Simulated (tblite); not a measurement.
## C12H20Si: geometry relaxation

- system: C12H20Si, SMILES C1CC1[Si](C1CC1)(C1CC1)C1CC1
- method: GFN2-xTB geometry optimisation, gas phase (tblite 0.8.0)

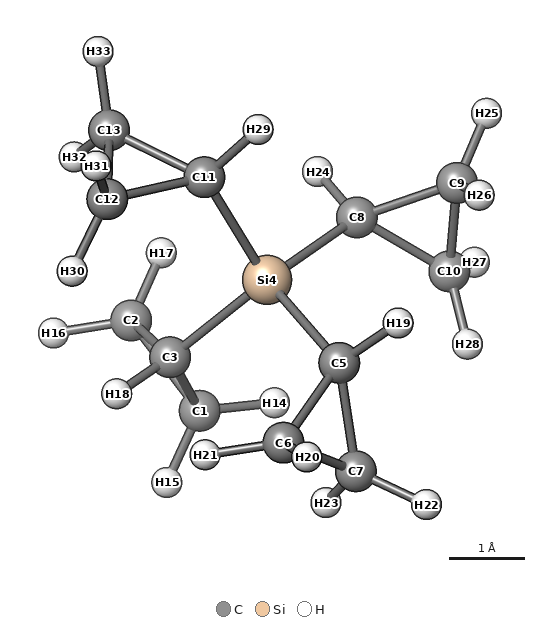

Fig. 1: The input geometry (ball-and-stick view, seen at a tilt; atoms are numbered from 1 in the order of the input). Bond lengths as drawn: C–C 1.49 to 1.53 Å, C–H 1.07 to 1.09 Å and C–Si 1.90 to 1.92 Å.

The input
```
{"job": {"xc": "GFN2-xTB", "basis": "xTB", "kind": "relax"}, "charge": 0, "multiplicity": 1}
C      0.237400    -0.742300    -2.576600
C     -1.180900    -0.202600    -2.513000
C     -0.560200    -0.896100    -1.304300
Si    -0.088900     0.142400     0.214000
C      1.247200    -0.776200     1.244500
C      1.154400    -2.271000     1.383500
C      2.240900    -1.658200     0.530400
C      0.540100     1.863500    -0.299700
C      1.383900     2.654600     0.653700
C      1.994400     2.062200    -0.578900
C     -1.599800     0.386700     1.362600
C     -2.573300    -0.747500     1.556500
C     -2.979800     0.473300     0.775700
H      1.042000    -0.020000    -2.634100
H      0.399400    -1.619300    -3.172000
H     -1.949000    -0.737000    -3.041100
H     -1.307400     0.872300    -2.508800
H     -0.934800    -1.886500    -1.057500
H      1.587600    -0.203900     2.100200
H      1.455100    -2.700000     2.344900
H      0.372500    -2.821000     0.889100
H      3.255400    -1.681200     0.915800
H      2.186500    -1.802300    -0.525500
H     -0.189500     2.393800    -0.908700
H      1.236200     3.738000     0.680600
H      1.658800     2.241200     1.617200
H      2.271800     2.742900    -1.387400
H      2.700200     1.248300    -0.448700
H     -1.373400     1.015200     2.218100
H     -2.437900    -1.674900     1.022100
H     -2.999200    -0.874800     2.539800
H     -3.122000     0.355600    -0.300200
H     -3.684500     1.156700     1.219700
```

The first line tells a small driver script what to run in tblite; the rest is the geometry in Å.

Launch command:
```bash
OMP_NUM_THREADS=1 python <driver script> task.json out
```

The program's output
```
step      E/eV     max force
  0   -1020.34541    1.179
  1   -1020.42588    0.453
  2   -1020.45251    0.328
  3   -1020.47067    0.225
  4   -1020.47664    0.137
  5   -1020.48038    0.105
  6   -1020.48257    0.099
  7   -1020.48429    0.084
  8   -1020.48521    0.054
  9   -1020.48579    0.033
 10   -1020.48579    0.033
 11   -1020.48599    0.027
 12   -1020.48631    0.028
 13   -1020.48640    0.025
 14   -1020.48653    0.016
 15   -1020.48659    0.017
 16   -1020.48664    0.015
 17   -1020.48670    0.014
 18   -1020.48679    0.016
 19   -1020.48687    0.016
 20   -1020.48693    0.014
 21   -1020.48698    0.014
 22   -1020.48703    0.016
 23   -1020.48711    0.016
 24   -1020.48720    0.021
 25   -1020.48732    0.022
 26   -1020.48744    0.019
 27   -1020.48755    0.016
 28   -1020.48763    0.015
 29   -1020.48768    0.016
 30   -1020.48774    0.018
 31   -1020.48784    0.021
 32   -1020.48801    0.027
 33   -1020.48821    0.027
 34   -1020.48834    0.018
 35   -1020.48840    0.012
 36   -1020.48844    0.012
 37   -1020.48847    0.011
 38   -1020.48851    0.009
 39   -1020.48854    0.008
 40   -1020.48857    0.009
 41   -1020.48860    0.012
 42   -1020.48863    0.012
 43   -1020.48865    0.006
 44   -1020.48866    0.005
 45   -1020.48866    0.005
 46   -1020.48867    0.006
 47   -1020.48869    0.009
 48   -1020.48871    0.008
 49   -1020.48872    0.006
 50   -1020.48873    0.005
 51   -1020.48874    0.005
 52   -1020.48874    0.005
 53   -1020.48875    0.004
 54   -1020.48875    0.004
```

Trajectory as extended XYZ (Å, eV, eV/Å), 7 of the 12 frames kept, from step=0 to step=54
```
33
Properties=species:S:1:pos:R:3:forces:R:3 step=0 energy=-1020.34541
C     0.2374   -0.7423   -2.5766   -0.8880   0.3060   0.1050
C    -1.1809   -0.2026   -2.5130    0.9600  -0.5140   0.4510
C    -0.5602   -0.8961   -1.3043    0.0580   0.7260  -0.1990
Si   -0.0889    0.1424    0.2140    0.0470  -0.1110   0.4490
C     1.2472   -0.7762    1.2445   -0.5870   0.1470  -0.8210
C     1.1544   -2.2710    1.3835    0.8130   0.1550   0.3500
C     2.2409   -1.6582    0.5304   -0.1200  -0.1410   1.0430
C     0.5401    1.8635   -0.2997   -0.3770  -0.7680   0.1730
C     1.3839    2.6546    0.6537    0.0360   0.5450  -0.1260
C     1.9944    2.0622   -0.5789    0.3270   0.4730  -0.1950
C    -1.5998    0.3867    1.3626    0.4100  -0.2600  -0.5850
C    -2.5733   -0.7475    1.5565   -0.1390   0.5600   0.0070
C    -2.9798    0.4733    0.7757   -0.0040  -0.3720  -0.0990
H     1.0420   -0.0200   -2.6341   -0.1020  -0.1130   0.1790
H     0.3994   -1.6193   -3.1720    0.0800  -0.2190  -0.1600
H    -1.9490   -0.7370   -3.0411   -0.1060  -0.0410  -0.1340
H    -1.3074    0.8723   -2.5088   -0.0080  -0.1800   0.1090
H    -0.9348   -1.8865   -1.0575    0.0480   0.1190  -0.3150
H     1.5876   -0.2039    2.1002    0.1590  -0.2860  -0.0100
H     1.4551   -2.7000    2.3449   -0.1620   0.1060  -0.4100
H     0.3725   -2.8210    0.8891   -0.0870   0.0940   0.0110
H     3.2554   -1.6812    0.9158   -0.1200  -0.0320  -0.0480
H     2.1865   -1.8023   -0.5255   -0.1250   0.1210  -0.3740
H    -0.1895    2.3938   -0.9087    0.3640   0.2100   0.0860
H     1.2362    3.7380    0.6806    0.0750  -0.3890   0.0150
H     1.6588    2.2412    1.6172   -0.1410  -0.0060  -0.1950
H     2.2718    2.7429   -1.3874   -0.0560  -0.2140   0.2670
H     2.7002    1.2483   -0.4487   -0.2780   0.0350  -0.0700
H    -1.3734    1.0152    2.2181   -0.2940  -0.1020   0.0170
H    -2.4379   -1.6749    1.0221    0.1030   0.0790   0.0060
H    -2.9992   -0.8748    2.5398   -0.0250  -0.0520   0.0330
H    -3.1220    0.3556   -0.3002    0.1990   0.0920   0.3730
H    -3.6845    1.1567    1.2197   -0.0620   0.0320   0.0690
33
Properties=species:S:1:pos:R:3:forces:R:3 step=9 energy=-1020.48579
C     0.2223   -0.7414   -2.5851   -0.0040   0.0080   0.0070
C    -1.1700   -0.2131   -2.5094   -0.0030  -0.0040   0.0180
C    -0.5551   -0.8714   -1.3046   -0.0160  -0.0050   0.0050
Si   -0.0892    0.1378    0.2274   -0.0080   0.0010   0.0130
C     1.2361   -0.7787    1.2210    0.0070  -0.0040   0.0150
C     1.1738   -2.2724    1.3889   -0.0130   0.0160   0.0000
C     2.2439   -1.6665    0.5456   -0.0030   0.0070  -0.0090
C     0.5423    1.8435   -0.2916   -0.0050   0.0100  -0.0110
C     1.3848    2.6639    0.6456   -0.0030  -0.0120  -0.0050
C     1.9991    2.0748   -0.5791   -0.0020  -0.0030   0.0090
C    -1.5960    0.3776    1.3464   -0.0140   0.0110   0.0180
C    -2.5820   -0.7370    1.5602    0.0110  -0.0010   0.0020
C    -2.9847    0.4662    0.7770    0.0120   0.0030   0.0030
H     1.0315   -0.0278   -2.6144    0.0050  -0.0070  -0.0150
H     0.4022   -1.6324   -3.1701    0.0110   0.0190   0.0110
H    -1.9505   -0.7421   -3.0388    0.0170   0.0250   0.0140
H    -1.3067    0.8578   -2.4925   -0.0060  -0.0260  -0.0140
H    -0.9276   -1.8688   -1.1008   -0.0010  -0.0090  -0.0130
H     1.6061   -0.2439    2.0883    0.0150  -0.0150  -0.0030
H     1.4474   -2.6925    2.3461   -0.0120   0.0060  -0.0230
H     0.3765   -2.8068    0.8951    0.0260  -0.0080   0.0140
H     3.2572   -1.6726    0.9225   -0.0170   0.0040  -0.0280
H     2.1743   -1.7860   -0.5253    0.0200  -0.0090   0.0210
H    -0.1421    2.4217   -0.9013    0.0090   0.0220  -0.0100
H     1.2246    3.7322    0.6771    0.0010  -0.0270   0.0090
H     1.6469    2.2374    1.6018    0.0010   0.0190  -0.0140
H     2.2653    2.7396   -1.3887    0.0050  -0.0250   0.0070
H     2.6774    1.2441   -0.4543   -0.0010   0.0140  -0.0100
H    -1.4191    1.0014    2.2152   -0.0240   0.0000   0.0070
H    -2.4273   -1.6615    1.0254   -0.0140   0.0040   0.0190
H    -2.9967   -0.8728    2.5486    0.0030  -0.0060  -0.0240
H    -3.1025    0.3601   -0.2906   -0.0110   0.0040   0.0140
H    -3.6790    1.1615    1.2265    0.0090  -0.0090  -0.0250
33
Properties=species:S:1:pos:R:3:forces:R:3 step=19 energy=-1020.48687
C     0.2233   -0.7389   -2.5814   -0.0030   0.0050   0.0000
C    -1.1698   -0.2128   -2.5065    0.0030  -0.0030   0.0060
C    -0.5558   -0.8713   -1.3017   -0.0010   0.0100   0.0120
Si   -0.0917    0.1402    0.2311   -0.0010  -0.0030   0.0050
C     1.2373   -0.7782    1.2209   -0.0110   0.0080  -0.0080
C     1.1748   -2.2716    1.3877    0.0030   0.0020  -0.0010
C     2.2439   -1.6654    0.5430   -0.0040  -0.0020   0.0010
C     0.5413    1.8447   -0.2944   -0.0030  -0.0110   0.0040
C     1.3849    2.6622    0.6440    0.0010  -0.0020  -0.0050
C     1.9993    2.0718   -0.5798    0.0000   0.0010   0.0060
C    -1.5993    0.3797    1.3513    0.0080  -0.0010  -0.0080
C    -2.5837   -0.7369    1.5611   -0.0010   0.0050  -0.0010
C    -2.9855    0.4658    0.7763    0.0000  -0.0040   0.0020
H     1.0323   -0.0251   -2.6145   -0.0030   0.0010   0.0060
H     0.4057   -1.6297   -3.1654    0.0030   0.0060   0.0020
H    -1.9496   -0.7409   -3.0365    0.0060   0.0040   0.0010
H    -1.3081    0.8576   -2.4923    0.0000  -0.0090   0.0020
H    -0.9265   -1.8709   -1.1037    0.0040   0.0090   0.0070
H     1.6133   -0.2478    2.0886   -0.0040  -0.0020  -0.0110
H     1.4472   -2.6909    2.3452    0.0050  -0.0020  -0.0090
H     0.3804   -2.8100    0.8944    0.0090   0.0060   0.0040
H     3.2577   -1.6692    0.9167   -0.0010  -0.0020  -0.0090
H     2.1755   -1.7891   -0.5272   -0.0010   0.0030   0.0060
H    -0.1373    2.4286   -0.9058   -0.0010  -0.0090   0.0020
H     1.2236    3.7297    0.6775    0.0110  -0.0030  -0.0020
H     1.6468    2.2369    1.6005   -0.0020   0.0020  -0.0080
H     2.2678    2.7338   -1.3906    0.0030  -0.0070   0.0030
H     2.6772    1.2412   -0.4550   -0.0060   0.0010   0.0010
H    -1.4304    1.0037    2.2218   -0.0020  -0.0030  -0.0070
H    -2.4282   -1.6622    1.0283   -0.0020   0.0060   0.0050
H    -3.0005   -0.8741    2.5479   -0.0080   0.0010  -0.0060
H    -3.1017    0.3590   -0.2912    0.0020  -0.0010   0.0070
H    -3.6811    1.1619    1.2213   -0.0060  -0.0070  -0.0080
33
Properties=species:S:1:pos:R:3:forces:R:3 step=29 energy=-1020.48768
C     0.2263   -0.7299   -2.5702   -0.0010  -0.0030   0.0030
C    -1.1695   -0.2109   -2.4994   -0.0020  -0.0030   0.0030
C    -0.5565   -0.8664   -1.2930    0.0010   0.0000   0.0030
Si   -0.0968    0.1438    0.2399    0.0010  -0.0030  -0.0010
C     1.2386   -0.7773    1.2174   -0.0030   0.0040   0.0000
C     1.1815   -2.2710    1.3839    0.0020   0.0030   0.0010
C     2.2437   -1.6621    0.5330   -0.0020   0.0050   0.0000
C     0.5405    1.8432   -0.2950    0.0000  -0.0070   0.0070
C     1.3884    2.6595    0.6403   -0.0020   0.0010   0.0010
C     2.0004    2.0605   -0.5800   -0.0020  -0.0030   0.0010
C    -1.6075    0.3826    1.3569    0.0040  -0.0040  -0.0090
C    -2.5912   -0.7359    1.5627    0.0010   0.0010  -0.0010
C    -2.9902    0.4630    0.7715    0.0010  -0.0010  -0.0030
H     1.0315   -0.0117   -2.6011   -0.0040  -0.0020   0.0090
H     0.4155   -1.6198   -3.1530    0.0020   0.0020  -0.0040
H    -1.9452   -0.7419   -3.0321    0.0000  -0.0020  -0.0030
H    -1.3121    0.8587   -2.4858   -0.0040  -0.0030   0.0040
H    -0.9216   -1.8674   -1.0927   -0.0040   0.0010  -0.0150
H     1.6196   -0.2455    2.0819    0.0040  -0.0100   0.0030
H     1.4597   -2.6908    2.3392    0.0060  -0.0020  -0.0020
H     0.3872   -2.8116    0.8931   -0.0020   0.0050   0.0070
H     3.2600   -1.6625    0.8998   -0.0010   0.0000  -0.0020
H     2.1698   -1.7890   -0.5362   -0.0070   0.0140   0.0000
H    -0.1362    2.4240   -0.9115    0.0110   0.0050   0.0110
H     1.2369    3.7283    0.6710    0.0020   0.0030  -0.0040
H     1.6454    2.2338    1.5978    0.0020   0.0080   0.0030
H     2.2743    2.7177   -1.3928   -0.0010  -0.0040  -0.0010
H     2.6736    1.2268   -0.4509   -0.0040  -0.0050  -0.0010
H    -1.4442    1.0092    2.2265   -0.0070  -0.0040  -0.0090
H    -2.4295   -1.6624    1.0341    0.0010   0.0000   0.0030
H    -3.0184   -0.8711    2.5453    0.0040   0.0020   0.0020
H    -3.0968    0.3520   -0.2964    0.0000   0.0010  -0.0020
H    -3.6942    1.1561    1.2078    0.0040   0.0020  -0.0010
33
Properties=species:S:1:pos:R:3:forces:R:3 step=34 energy=-1020.48834
C     0.2278   -0.7223   -2.5590    0.0050  -0.0010   0.0020
C    -1.1705   -0.2102   -2.4922   -0.0030  -0.0010  -0.0070
C    -0.5595   -0.8661   -1.2854    0.0040  -0.0100  -0.0140
Si   -0.1004    0.1434    0.2478    0.0020   0.0040  -0.0120
C     1.2405   -0.7750    1.2192    0.0010  -0.0090   0.0060
C     1.1888   -2.2694    1.3806   -0.0100   0.0010   0.0090
C     2.2412   -1.6553    0.5221    0.0000   0.0100   0.0050
C     0.5403    1.8404   -0.2899    0.0070   0.0090  -0.0030
C     1.3943    2.6577    0.6386    0.0000   0.0010   0.0060
C     2.0012    2.0464   -0.5781    0.0010  -0.0010  -0.0040
C    -1.6149    0.3832    1.3563   -0.0050   0.0010   0.0040
C    -2.5980   -0.7355    1.5616    0.0100  -0.0050   0.0070
C    -2.9943    0.4586    0.7625    0.0040   0.0070   0.0050
H     1.0292    0.0001   -2.5806    0.0040   0.0050  -0.0030
H     0.4262   -1.6083   -3.1449   -0.0070   0.0020  -0.0010
H    -1.9403   -0.7447   -3.0296   -0.0070  -0.0040  -0.0040
H    -1.3205    0.8583   -2.4772    0.0030   0.0040   0.0040
H    -0.9230   -1.8687   -1.0922    0.0000  -0.0060   0.0060
H     1.6280   -0.2458    2.0822    0.0000  -0.0010   0.0000
H     1.4783   -2.6920    2.3310    0.0100  -0.0020   0.0090
H     0.3894   -2.8099    0.8989   -0.0070  -0.0010  -0.0110
H     3.2599   -1.6557    0.8819    0.0070   0.0010  -0.0110
H     2.1584   -1.7757   -0.5473   -0.0020   0.0050   0.0050
H    -0.1318    2.4232   -0.9090   -0.0050  -0.0020   0.0040
H     1.2516    3.7280    0.6598   -0.0060   0.0020  -0.0030
H     1.6469    2.2398    1.6004    0.0130  -0.0050   0.0040
H     2.2778    2.6976   -1.3947    0.0030  -0.0030  -0.0040
H     2.6683    1.2083   -0.4472    0.0010  -0.0010   0.0080
H    -1.4571    1.0139    2.2235   -0.0070   0.0030   0.0010
H    -2.4305   -1.6652    1.0410   -0.0010  -0.0030  -0.0080
H    -3.0288   -0.8651    2.5432   -0.0050  -0.0010   0.0030
H    -3.0947    0.3459   -0.3058   -0.0030  -0.0080   0.0040
H    -3.7006    1.1519    1.1943   -0.0050   0.0090  -0.0060
33
Properties=species:S:1:pos:R:3:forces:R:3 step=44 energy=-1020.48866
C     0.2285   -0.7196   -2.5568    0.0000   0.0020  -0.0020
C    -1.1713   -0.2108   -2.4904    0.0010   0.0010   0.0000
C    -0.5594   -0.8676   -1.2842    0.0020  -0.0010  -0.0010
Si   -0.1021    0.1429    0.2503    0.0000   0.0000  -0.0020
C     1.2400   -0.7743    1.2222   -0.0030   0.0000   0.0000
C     1.1917   -2.2688    1.3807   -0.0010   0.0000   0.0000
C     2.2394   -1.6506    0.5188   -0.0010   0.0020   0.0000
C     0.5413    1.8393   -0.2872    0.0020   0.0010   0.0010
C     1.3981    2.6572    0.6382    0.0030   0.0000   0.0010
C     2.0023    2.0412   -0.5776    0.0020   0.0000   0.0020
C    -1.6183    0.3843    1.3569    0.0000  -0.0010  -0.0020
C    -2.6005   -0.7349    1.5629    0.0000  -0.0010   0.0010
C    -2.9964    0.4572    0.7601   -0.0010  -0.0010   0.0000
H     1.0284    0.0047   -2.5761    0.0020   0.0010  -0.0050
H     0.4282   -1.6033   -3.1456   -0.0030  -0.0010   0.0020
H    -1.9393   -0.7454   -3.0307    0.0000   0.0000   0.0050
H    -1.3230    0.8574   -2.4721    0.0000   0.0010   0.0000
H    -0.9208   -1.8712   -1.0911    0.0020  -0.0020   0.0000
H     1.6289   -0.2451    2.0846   -0.0010  -0.0020   0.0000
H     1.4871   -2.6934    2.3288    0.0020   0.0010   0.0000
H     0.3912   -2.8090    0.9000    0.0000  -0.0030   0.0000
H     3.2610   -1.6512    0.8707   -0.0010   0.0040   0.0000
H     2.1499   -1.7677   -0.5503    0.0000   0.0010   0.0000
H    -0.1313    2.4228   -0.9050    0.0010  -0.0010  -0.0010
H     1.2548    3.7276    0.6561    0.0010   0.0000   0.0000
H     1.6548    2.2419    1.6003    0.0000  -0.0010   0.0010
H     2.2821    2.6874   -1.3971   -0.0030  -0.0020   0.0000
H     2.6664    1.2015   -0.4412    0.0020   0.0000  -0.0020
H    -1.4641    1.0177    2.2229   -0.0010  -0.0010  -0.0030
H    -2.4321   -1.6644    1.0417    0.0000  -0.0020   0.0020
H    -3.0335   -0.8648    2.5435   -0.0010   0.0020   0.0020
H    -3.0950    0.3380   -0.3076   -0.0010   0.0020   0.0000
H    -3.7040    1.1530    1.1861   -0.0020  -0.0010   0.0000
33
Properties=species:S:1:pos:R:3:forces:R:3 step=54 energy=-1020.48875
C     0.2287   -0.7181   -2.5585   -0.0020   0.0000  -0.0020
C    -1.1714   -0.2106   -2.4891    0.0000   0.0000   0.0000
C    -0.5565   -0.8671   -1.2843   -0.0010  -0.0020   0.0000
Si   -0.1032    0.1429    0.2514    0.0010   0.0000  -0.0020
C     1.2376   -0.7746    1.2239    0.0000   0.0020   0.0000
C     1.1928   -2.2693    1.3808    0.0010   0.0010   0.0010
C     2.2378   -1.6478    0.5178    0.0010   0.0010   0.0010
C     0.5431    1.8383   -0.2850    0.0000   0.0010  -0.0010
C     1.4013    2.6564    0.6389    0.0020   0.0000   0.0000
C     2.0039    2.0390   -0.5770    0.0010   0.0010   0.0020
C    -1.6208    0.3847    1.3558    0.0010   0.0000  -0.0020
C    -2.6024   -0.7349    1.5636    0.0000   0.0010   0.0020
C    -2.9988    0.4557    0.7587    0.0000  -0.0010  -0.0010
H     1.0285    0.0062   -2.5809   -0.0020   0.0010  -0.0010
H     0.4267   -1.6026   -3.1467    0.0010   0.0010  -0.0010
H    -1.9405   -0.7458   -3.0274    0.0000   0.0010   0.0010
H    -1.3238    0.8575   -2.4698   -0.0010   0.0000  -0.0010
H    -0.9156   -1.8716   -1.0918   -0.0010  -0.0030   0.0020
H     1.6267   -0.2456    2.0862   -0.0010  -0.0010   0.0020
H     1.4912   -2.6930    2.3283    0.0000  -0.0030   0.0000
H     0.3930   -2.8115    0.9010    0.0020   0.0000   0.0020
H     3.2600   -1.6454    0.8677    0.0010  -0.0010   0.0020
H     2.1465   -1.7637   -0.5512    0.0010   0.0000   0.0000
H    -0.1289    2.4219   -0.9035   -0.0010   0.0020   0.0000
H     1.2583    3.7269    0.6563    0.0020   0.0000   0.0000
H     1.6587    2.2419    1.6012    0.0000  -0.0020  -0.0020
H     2.2817    2.6838   -1.3983    0.0010   0.0010   0.0030
H     2.6684    1.1996   -0.4406   -0.0010  -0.0010  -0.0020
H    -1.4671    1.0197    2.2207   -0.0020  -0.0010  -0.0010
H    -2.4336   -1.6658    1.0450    0.0010   0.0020   0.0000
H    -3.0354   -0.8624    2.5445   -0.0020   0.0000   0.0020
H    -3.0969    0.3355   -0.3090   -0.0010  -0.0010  -0.0010
H    -3.7071    1.1516    1.1835   -0.0010  -0.0010   0.0000
```

Results in brief

- outcome: converged
- total energy: −1020.4888 eV
- hardware: 1 CPU thread, shared host
- wall time: 1.3 s
- peak memory: 0.18 GiB

Hardware: one thread of Arm Neoverse N1. The machine was shared with other jobs.
